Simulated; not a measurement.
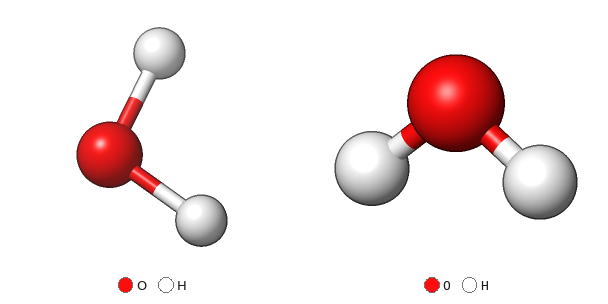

The same structure drawn twice, from different directions.

Computed geometry: PBE0-D4/def2-TZVP optimisation.

Description:

The molecule is H₂O. This geometry has C2v symmetry. Coordination: 1 O bent.

Cost: the PBE0-D4/def2-TZVP relaxation behind this (3 atoms in its input) took 1.2 s on 4 threads of Intel Xeon at 2.7 GHz. The host was shared with other jobs. The program was a development build.
